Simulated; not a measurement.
# Na atom: energies up the ladder

Aim: energies up the ladder, for Na atom, with the cost of each level. Spin multiplicity 2.

Computed with an electronic-structure code (the levels named in each step, unless a step's input says otherwise).

## (1) The starting structure

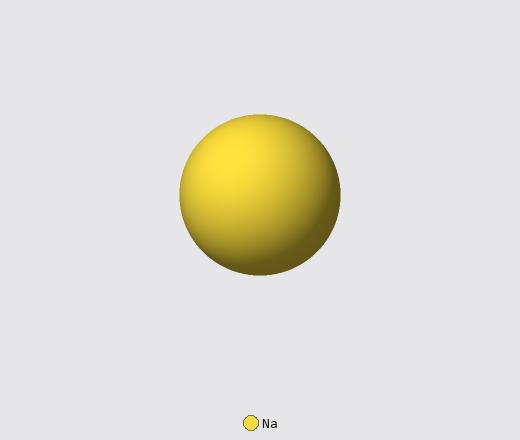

The starting structure, seen from a chosen angle (sodium yellow).

Structure file:

```xyz
1

Na    0.0000    0.0000    0.0000
```

## (2) Single point, PBE0/def2-TZVPP

input.yaml reads:

```yaml
crystal:
  periodic: [false, false, false]
  atoms:
    - { symbol: Na, position_ang: [0.0, 0.0, 0.0] }
magnetization:
  spin_polarized: true
  initial_magnetization: 1
basis:
  gaussian: { orbitals: def2-TZVPP }
hamiltonian:
  xc: pbe0
```

On the command line:

```console
dft run input.yaml --threads 1 --pin off --max-ram 2560MiB --backend cpu --events-out ev --progress --plain --runs-dir out
```

The program printed:

```text
Warning: RAYON_NUM_THREADS=1 ignored (pool sized by the plan → 1); use --threads N
Engine: dft, x86_64-unknown-linux-gnu
Functional definition: PBE0
  parameter a = 0.25
  parameter kappa = 0.804
  parameter beta = 0.06672455060314922
  exchange = (1 - a)*pbe_x(kappa = kappa, mu = beta*pi^2/3) + a*exact_x
  correlation = pbe_c(beta = beta)
241 factors; their error is unknown
mean field evaluation 1: about -4412.9779 eV, gradient 1.2e0 eV
mean field evaluation 2: about -4412.9856 eV, gradient 8.1e-1 eV
mean field evaluation 4: about -4413.0170 eV, gradient 4.6e-2 eV
mean field evaluation 8: about -4413.0171 eV, gradient 1.8e-5 eV
mean field -4413.01710123 eV, -162.1753872197 hartree, gradient 1.8e-5 eV, S^2 0.750034; 0 other end points of the search recorded, 0 dependent functions left out
reference -4413.01713228 eV, -162.1753883607 hartree; 6, 5 occupied and 26, 27 virtual orbitals, 241 factors
Total energy: -4413.01713228 eV, -162.1753883607 hartree
```

It took 2.3 s on 1 thread of Intel Xeon at 2.70GHz, shared host; peak memory 0.092 GiB.

## (3) Single point, PBE/def2-TZVPP

input.yaml: that of step 2 with these lines changed.

```diff
@@ -10,2 +10,2 @@
 hamiltonian:
-  xc: pbe0
+  xc: pbe
```

On the command line:

```console
dft run input.yaml --threads 1 --pin off --max-ram 2560MiB --backend cpu --events-out ev --progress --plain --runs-dir out
```

The program printed:

```text
Warning: RAYON_NUM_THREADS=1 ignored (pool sized by the plan → 1); use --threads N
[... 1 set-up line as earlier in the session ...]
Functional definition: PBE
[... 2 set-up lines as earlier in the session ...]
  exchange = pbe_x(kappa = kappa, mu = beta*pi^2/3)
[... 1 set-up line as earlier in the session ...]
241 factors; their error is unknown
mean field evaluation 1: about -4412.6027 eV, gradient 2.5e0 eV
mean field evaluation 2: about -4412.6057 eV, gradient 2.1e0 eV
mean field evaluation 4: about -4412.6155 eV, gradient 4.4e-2 eV
mean field evaluation 8: about -4412.6103 eV, gradient 6.3e-5 eV
mean field -4412.61025475 eV, -162.1604358875 hartree, gradient 6.3e-5 eV, S^2 0.750037; 0 other end points of the search recorded, 0 dependent functions left out
reference -4412.61029649 eV, -162.1604374214 hartree; 6, 5 occupied and 26, 27 virtual orbitals, 241 factors
Total energy: -4412.61029649 eV, -162.1604374214 hartree
```

Run time: 0.46 s. Hardware: 1 thread of Intel Xeon at 2.70GHz, shared host; peak memory 0.091 GiB.

## (4) Single point, r2SCAN/def2-TZVPP

input.yaml: that of step 3 with these lines changed.

```diff
@@ -10,2 +10,2 @@
 hamiltonian:
-  xc: pbe
+  xc: r2scan
```

On the command line:

```console
dft run input.yaml --threads 1 --pin off --max-ram 2560MiB --backend cpu --events-out ev --progress --plain --runs-dir out
```

The program printed:

```text
Warning: RAYON_NUM_THREADS=1 ignored (pool sized by the plan → 1); use --threads N
[... 1 set-up line as earlier in the session ...]
Functional definition: r2SCAN
  parameter k0 = 0.174
  parameter k1 = 0.065
  parameter a1 = 4.9479
  exchange = r2scan_x(k0 = k0, k1 = k1, a1 = a1)
  correlation = r2scan_c
241 factors; their error is unknown
mean field evaluation 1: about -4414.8962 eV, gradient 8.7e-1 eV
mean field evaluation 2: about -4414.8990 eV, gradient 5.6e-1 eV
mean field evaluation 4: about -4414.8946 eV, gradient 5.6e-2 eV
mean field evaluation 8: about -4414.8946 eV, gradient 2.2e-5 eV
mean field -4414.89462705 eV, -162.2443850210 hartree, gradient 2.0e-5 eV, S^2 0.750084; 0 other end points of the search recorded, 0 dependent functions left out
reference -4414.89466383 eV, -162.2443863725 hartree; 6, 5 occupied and 26, 27 virtual orbitals, 241 factors
Total energy: -4414.89466383 eV, -162.2443863725 hartree
```

Wall time 1.1 s (1 thread of Intel Xeon at 2.70GHz, shared host); peak memory 0.12 GiB.

## (5) Single point, B3LYP/def2-TZVPP

input.yaml: that of step 4 with these lines changed.

```diff
@@ -10,2 +10,2 @@
 hamiltonian:
-  xc: r2scan
+  xc: { name: B3LYP }
```

On the command line:

```console
dft run input.yaml --threads 1 --pin off --max-ram 2560MiB --backend cpu --events-out ev --progress --plain --runs-dir out
```

The program printed:

```text
Warning: RAYON_NUM_THREADS=1 ignored (pool sized by the plan → 1); use --threads N
[... 1 set-up line as earlier in the session ...]
Functional definition: B3LYP
  parameter a0 = 0.2
  parameter ax = 0.72
  parameter ac = 0.81
  exchange = (1 - a0 - ax)*slater_x + ax*b88_x + a0*exact_x
  correlation = (1 - ac)*vwn_rpa_c + ac*lyp_c
241 factors; their error is unknown
mean field evaluation 1: about -4416.1389 eV, gradient 1.5e0 eV
mean field evaluation 2: about -4416.1445 eV, gradient 1.1e0 eV
mean field evaluation 4: about -4416.1698 eV, gradient 3.1e-2 eV
mean field evaluation 8: about -4416.1698 eV, gradient 4.0e-5 eV
mean field -4416.16982491 eV, -162.2912476782 hartree, gradient 4.2e-5 eV, S^2 0.750007; 0 other end points of the search recorded, 0 dependent functions left out
reference -4416.16999674 eV, -162.2912539928 hartree; 6, 5 occupied and 26, 27 virtual orbitals, 241 factors
Total energy: -4416.16999674 eV, -162.2912539928 hartree
```

It took 0.74 s on 1 thread of Intel Xeon at 2.70GHz, shared host; peak memory 0.093 GiB.

## (6) Single point, wB97M-V/def2-TZVPP

input.yaml: that of step 5 with these lines changed.

```diff
@@ -10,2 +10,2 @@
 hamiltonian:
-  xc: { name: B3LYP }
+  xc: { name: wB97M-V }
```

On the command line:

```console
dft run input.yaml --threads 1 --pin off --max-ram 2560MiB --backend cpu --events-out ev --progress --plain --runs-dir out
```

The program printed:

```text
Warning: RAYON_NUM_THREADS=1 ignored (pool sized by the plan → 1); use --threads N
[... 1 set-up line as earlier in the session ...]
Functional definition: wB97M-V
  parameter omega = 0.3/bohr
  parameter cx = 0.15
  parameter cx01 = 1.007
  parameter cx10 = 0.259
  parameter css00 = 0.443
  parameter css04 = -1.437
  parameter css10 = -4.535
  parameter css20 = -3.390
  parameter css43 = 4.278
  parameter cos00 = 1.000
  parameter cos10 = 1.358
  parameter cos20 = 2.924
  parameter cos21 = -8.812
  parameter cos60 = -1.390
  parameter cos61 = 9.142
  parameter b = 6.0
  parameter c = 0.01
  gx(w, u) = 1 - cx + cx01*u + cx10*w
  gss(w, u) = css00 + css04*u^4 + css10*w + css20*w^2 + css43*w^4*u^3
  gos(w, u) = cos00 + cos10*w + (cos20 + cos21*u)*w^2 + (cos60 + cos61*u)*w^6
  exchange = spin_sum(e_x_unif_sr(omega)*gx(b97_w, b97_u_x)) + cx*exact_x_sr(omega) + exact_x_lr(omega)
  correlation = spin_sum(e_c_pw_mod_same_spin*gss(b97_w, b97_u_same))
      + integral(e_c_pw_mod_opposite_spin*gos(b97_w_opposite, b97_u_opposite)) + vv10(b, c)
241 factors; their error is unknown
58 factors; integrals over basis functions are off by at most 5.8e-5 eV
mean field evaluation 1: about -4415.2104 eV, gradient 1.3e0 eV
mean field evaluation 2: about -4415.2231 eV, gradient 6.7e-1 eV
mean field evaluation 4: about -4415.2251 eV, gradient 1.1e-1 eV
mean field evaluation 8: about -4415.2414 eV, gradient 1.0e-4 eV
mean field -4415.24141312 eV, -162.2571291739 hartree, gradient 5.8e-6 eV, S^2 0.750015; 0 other end points of the search recorded, 0 dependent functions left out
reference -4415.24144802 eV, -162.2571304565 hartree; 6, 5 occupied and 26, 27 virtual orbitals, 241 factors
Total energy: -4415.24144802 eV, -162.2571304565 hartree
```

Wall time 2 s (1 thread of Intel Xeon at 2.70GHz, shared host); peak memory 0.17 GiB.

## (7) Single point, B2PLYP/def2-TZVPP

input.yaml: that of step 6 with these lines changed.

```diff
@@ -10,2 +10,2 @@
 hamiltonian:
-  xc: { name: wB97M-V }
+  xc: { name: B2PLYP }
```

On the command line:

```console
dft run input.yaml --threads 1 --pin off --max-ram 2560MiB --backend cpu --events-out ev --progress --plain --runs-dir out
```

The program printed:

```text
Warning: RAYON_NUM_THREADS=1 ignored (pool sized by the plan → 1); use --threads N
[... 1 set-up line as earlier in the session ...]
Functional definition: B2PLYP
  parameter a = 0.53
  parameter c = 0.27
  exchange = (1 - a)*b88_x + a*exact_x
  correlation = (1 - c)*lyp_c + c*(mp2_os + mp2_ss)
189 factors; integrals over basis functions are off by at most 1.8e-4 eV
mean field evaluation 1: about -4412.5104 eV, gradient 7.4e-1 eV
mean field evaluation 2: about -4412.5102 eV, gradient 7.3e-1 eV
mean field evaluation 4: about -4412.5267 eV, gradient 9.9e-2 eV
mean field evaluation 8: about -4412.5270 eV, gradient 3.1e-4 eV
mean field -4412.52704159 eV, -162.1573778603 hartree, gradient 1.6e-6 eV, S^2 0.750014; 0 other end points of the search recorded, 0 dependent functions left out
1 core orbitals not correlated: weight in the atoms' cores, before any rotation towards them, 1.000 or more for the frozen orbitals, at most 0.000 for the correlated occupied ones
reference -4412.52714984 eV, -162.1573818382 hartree; 5, 4 occupied and 26, 27 virtual orbitals, 189 factors
second order -5.01017217 eV of doubles, -0.00000000 eV of singles
Total energy: -4413.87989632 eV, -162.2070943546 hartree
```

Wall time 0.99 s (1 thread of Intel Xeon at 2.70GHz, shared host); peak memory 0.093 GiB.

## (8) Single point, LDA/def2-TZVPP

input.yaml: that of step 7 with these lines changed.

```diff
@@ -10,2 +10,2 @@
 hamiltonian:
-  xc: { name: B2PLYP }
+  xc: lda
```

On the command line:

```console
dft run input.yaml --threads 1 --pin off --max-ram 2560MiB --backend cpu --events-out ev --progress --plain --runs-dir out
```

The program printed:

```text
Warning: RAYON_NUM_THREADS=1 ignored (pool sized by the plan → 1); use --threads N
[... 1 set-up line as earlier in the session ...]
Functional definition: SPW92
  exchange = slater_x
  correlation = pw_c
241 factors; their error is unknown
mean field evaluation 1: about -4392.6400 eV, gradient 3.6e0 eV
mean field evaluation 2: about -4392.6451 eV, gradient 3.2e0 eV
mean field evaluation 4: about -4392.6667 eV, gradient 4.6e-2 eV
mean field evaluation 8: about -4392.6615 eV, gradient 6.0e-5 eV
mean field -4392.66148978 eV, -161.4273322964 hartree, gradient 6.0e-5 eV, S^2 0.750049; 0 other end points of the search recorded, 0 dependent functions left out
reference -4392.66152260 eV, -161.4273335027 hartree; 6, 5 occupied and 26, 27 virtual orbitals, 241 factors
Total energy: -4392.66152260 eV, -161.4273335027 hartree
```

It took 0.38 s on 1 thread of Intel Xeon at 2.70GHz, shared host; peak memory 0.085 GiB.

## (9) Single point, PBE0/def2-SVP

input.yaml: that of step 8 with these lines changed.

```diff
@@ -8,4 +8,4 @@
 basis:
-  gaussian: { orbitals: def2-TZVPP }
+  gaussian: { orbitals: def2-SVP }
 hamiltonian:
-  xc: lda
+  xc: pbe0
```

On the command line:

```console
dft run input.yaml --threads 1 --pin off --max-ram 2560MiB --backend cpu --events-out ev --progress --plain --runs-dir out
```

The program printed:

```text
Warning: RAYON_NUM_THREADS=1 ignored (pool sized by the plan → 1); use --threads N
[... 7 set-up lines as earlier in the session ...]
76 factors; integrals over basis functions are off by at most 2.3e-4 eV
mean field evaluation 1: about -4411.3781 eV, gradient 3.5e-1 eV
mean field evaluation 2: about -4411.3843 eV, gradient 7.7e-2 eV
mean field evaluation 4: about -4411.3839 eV, gradient 1.1e-3 eV
mean field evaluation 8: about -4411.3839 eV, gradient 1.6e-5 eV
mean field -4411.38393097 eV, -162.1153693196 hartree, gradient 1.6e-5 eV, S^2 0.750019; 0 other end points of the search recorded, 0 dependent functions left out
reference -4411.38395535 eV, -162.1153702158 hartree; 6, 5 occupied and 9, 10 virtual orbitals, 76 factors
Total energy: -4411.38395535 eV, -162.1153702158 hartree
```

It took 0.38 s on 1 thread of Intel Xeon at 2.70GHz, shared host; peak memory 0.086 GiB.

## (10) Single point, PBE/def2-SVP

input.yaml: that of step 9 with these lines changed.

```diff
@@ -10,2 +10,2 @@
 hamiltonian:
-  xc: pbe0
+  xc: pbe
```

On the command line:

```console
dft run input.yaml --threads 1 --pin off --max-ram 2560MiB --backend cpu --events-out ev --progress --plain --runs-dir out
```

The program printed:

```text
Warning: RAYON_NUM_THREADS=1 ignored (pool sized by the plan → 1); use --threads N
[... 6 set-up lines as earlier in the session ...]
76 factors; integrals over basis functions are off by at most 2.3e-4 eV
mean field evaluation 1: about -4410.9558 eV, gradient 8.8e-2 eV
mean field evaluation 2: about -4410.9548 eV, gradient 8.1e-2 eV
mean field evaluation 4: about -4410.9549 eV, gradient 2.8e-3 eV
mean field evaluation 8: about -4410.9549 eV, gradient 1.2e-5 eV
mean field -4410.95493657 eV, -162.0996040661 hartree, gradient 1.2e-5 eV, S^2 0.750019; 0 other end points of the search recorded, 0 dependent functions left out
reference -4410.95496917 eV, -162.0996052645 hartree; 6, 5 occupied and 9, 10 virtual orbitals, 76 factors
Total energy: -4410.95496917 eV, -162.0996052645 hartree
```

Run time: 0.47 s. Hardware: 1 thread of Intel Xeon at 2.70GHz, shared host; peak memory 0.085 GiB.

## (11) Single point, CCSD(T)/def2-TZVPP

input.yaml: that of step 10 with these lines changed.

```diff
@@ -8,4 +8,6 @@
 basis:
-  gaussian: { orbitals: def2-SVP }
-hamiltonian:
-  xc: pbe
+  gaussian: { orbitals: def2-TZVPP }
+correlation:
+  method: ccsd_t
+scf:
+  omitted_lower_state_checks: [cluster_reference]
```

On the command line:

```console
dft run input.yaml --threads 1 --pin off --max-ram 2560MiB --backend cpu --events-out ev --progress --plain --runs-dir out
```

The program printed:

```text
Warning: RAYON_NUM_THREADS=1 ignored (pool sized by the plan → 1); use --threads N
[... 1 set-up line as earlier in the session ...]
Functional definition: HF
  exchange = exact_x
  correlation = 0
these checks for a lower state are left out or cut short: cluster_reference
189 factors; integrals over basis functions are off by at most 1.8e-4 eV
mean field evaluation 1: about -4404.1897 eV, gradient 6.0e-1 eV
mean field evaluation 2: about -4404.1897 eV, gradient 6.0e-1 eV
mean field evaluation 4: about -4404.2134 eV, gradient 3.0e-2 eV
mean field evaluation 8: about -4404.2133 eV, gradient 1.6e-6 eV
mean field -4404.21330202 eV, -161.8518535663 hartree, gradient 1.6e-6 eV, S^2 0.750056; 0 other end points of the search recorded, 0 dependent functions left out
1 core orbitals not correlated: weight in the atoms' cores, before any rotation towards them, 1.000 or more for the frozen orbitals, at most 0.000 for the correlated occupied ones
reference -4404.21330202 eV, -161.8518535663 hartree; 5, 4 occupied and 26, 27 virtual orbitals, 189 factors
second order -4.45447617 eV of doubles, -0.00000000 eV of singles
cycle   1  -4.54507763 eV  change   -9.1e-2 eV  update   2.7e-2
cycle   2  -4.59253276 eV  change   -4.7e-2 eV  update   7.5e-3
cycle   3  -4.59840794 eV  change   -5.9e-3 eV  update   3.8e-3
cycle   4  -4.59635217 eV  change    2.1e-3 eV  update   8.8e-4
cycle   5  -4.59624498 eV  change    1.1e-4 eV  update   1.3e-4
cycle   6  -4.59628097 eV  change   -3.6e-5 eV  update   2.5e-5
cycle   7  -4.59628349 eV  change   -2.5e-6 eV  update   3.7e-6
perturbative correction -0.05840898 eV, -0.0021464903 hartree
Total energy: -4408.86799449 eV, -162.0229103594 hartree
Checks for a lower state left out: cluster_reference
```

Run time: 0.53 s. Hardware: 1 thread of Intel Xeon at 2.70GHz, shared host; peak memory 0.093 GiB.

## (12) Single point, CCSD(T)/def2-QZVPP

input.yaml: that of step 11 with these lines changed.

```diff
@@ -8,3 +8,3 @@
 basis:
-  gaussian: { orbitals: def2-TZVPP }
+  gaussian: { orbitals: def2-QZVPP.json }
 correlation:
```

On the command line:

```console
dft run input.yaml --threads 1 --pin off --max-ram 2560MiB --backend cpu --events-out ev --progress --plain --runs-dir out
```

The program printed:

```text
Warning: RAYON_NUM_THREADS=1 ignored (pool sized by the plan → 1); use --threads N
[... 4 set-up lines as earlier in the session ...]
these checks for a lower state are left out or cut short: cluster_reference
359 factors; integrals over basis functions are off by at most 1.3e-4 eV
mean field evaluation 1: about -4404.3766 eV, gradient 6.2e-1 eV
mean field evaluation 2: about -4404.3766 eV, gradient 6.2e-1 eV
mean field evaluation 4: about -4404.4022 eV, gradient 2.2e-2 eV
mean field evaluation 8: about -4404.4021 eV, gradient 1.1e-6 eV
mean field -4404.40214601 eV, -161.8587934550 hartree, gradient 2.2e-6 eV, S^2 0.750058; 0 other end points of the search recorded, 0 dependent functions left out
1 core orbitals not correlated: weight in the atoms' cores, before any rotation towards them, 1.000 or more for the frozen orbitals, at most 0.000 for the correlated occupied ones
reference -4404.40214601 eV, -161.8587934550 hartree; 5, 4 occupied and 52, 53 virtual orbitals, 359 factors
second order -5.07758010 eV of doubles, -0.00000000 eV of singles
cycle   1  -5.23608083 eV  change   -1.6e-1 eV  update   2.4e-2
cycle   2  -5.28116340 eV  change   -4.5e-2 eV  update   7.9e-3
cycle   3  -5.28692580 eV  change   -5.8e-3 eV  update   3.9e-3
cycle   4  -5.28389470 eV  change    3.0e-3 eV  update   9.3e-4
cycle   5  -5.28407283 eV  change   -1.8e-4 eV  update   1.4e-4
cycle   6  -5.28418010 eV  change   -1.1e-4 eV  update   3.5e-5
cycle   7  -5.28416771 eV  change    1.2e-5 eV  update   5.3e-6
cycle   8  -5.28416516 eV  change    2.6e-6 eV  update   1.1e-6
perturbative correction -0.07505646 eV, -0.0027582740 hartree
Total energy: -4409.76136763 eV, -162.0557412167 hartree
Checks for a lower state left out: cluster_reference
```

It took 1.9 s on 1 thread of Intel Xeon at 2.70GHz, shared host; peak memory 0.16 GiB.

## (13) Extrapolation to the basis-set limit

CCSD(T)/CBS estimate, frozen core: CCSD(T) correlation extrapolated, from def2-TZVPP and def2-QZVPP: mean field -4404.4282 eV, total -4410.3093 eV. The exponents are 7.88 (mean field) and 2.97 (correlation).

## (14) Total energies

```csv
level,energy (eV),CPU time
PBE0/def2-TZVPP,-4413.0171,0.66 s
PBE/def2-TZVPP,-4412.6103,0.44 s
r2SCAN/def2-TZVPP,-4414.8947,1 s
B3LYP/def2-TZVPP,-4416.1700,0.7 s
wB97M-V/def2-TZVPP,-4415.2414,1.9 s
B2PLYP/def2-TZVPP,-4413.8799,0.94 s
LDA/def2-TZVPP,-4392.6615,0.35 s
PBE0/def2-SVP,-4411.3840,0.36 s
PBE/def2-SVP,-4410.9550,0.44 s
CCSD(T)/def2-TZVPP,-4408.8680,0.5 s
CCSD(T)/def2-QZVPP,-4409.7614,1.8 s
CCSD(T)/CBS,-4410.3093,-
```

## (15) Results

| quantity | value |
| --- | --- |
| energy at CCSD(T)/CBS | -4410.309 eV |

What this shows: These totals serve in differences with atoms or fragments at the same level; alone they don't rank the methods.
